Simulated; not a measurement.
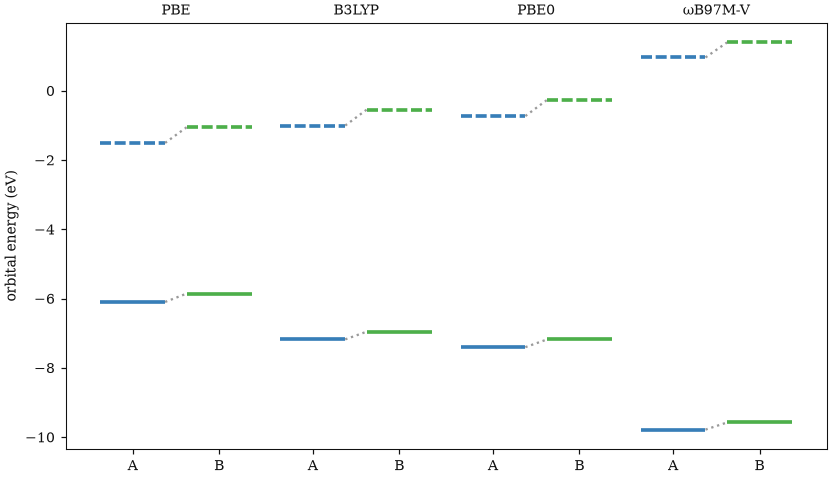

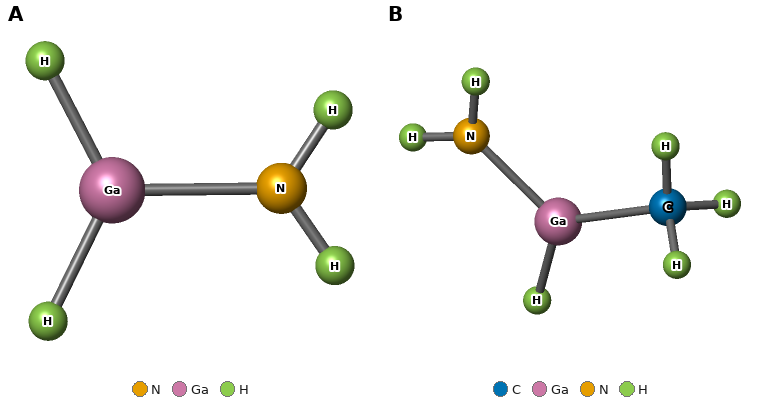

One change: A, GaNH₄ (SMILES [NH2][GaH2]), becomes B, CH₆GaN (SMILES [CH3][GaH][NH2]). H on Ga is replaced by CH₃. HOMO (solid) and LUMO (dashed) computed in def2-TZVPP at PBE0-D4/def2-TZVP geometries, both minima by their frequencies, gas phase. Empty levels above zero depend strongly on the basis.

What does the change do to HOMO and LUMO?

Answer. PBE: the HOMO rises by 0.24 eV, the LUMO rises by 0.45 eV, and the separation goes from 4.59 to 4.80 eV. B3LYP: the HOMO rises by 0.22 eV, the LUMO rises by 0.46 eV, and the separation goes from 6.17 to 6.41 eV. PBE0: the HOMO rises by 0.22 eV, the LUMO rises by 0.46 eV, and the separation goes from 6.67 to 6.92 eV. ωB97M-V: the HOMO rises by 0.21 eV, the LUMO rises by 0.44 eV, and the separation goes from 10.74 to 10.97 eV.

Do the functionals agree on the effect?

Answer. They agree on the direction for both levels; the HOMO shift lies between 0.21 and 0.24 eV and the LUMO shift between 0.44 and 0.46 eV, while the separations themselves differ by up to 6.2 eV between functionals.
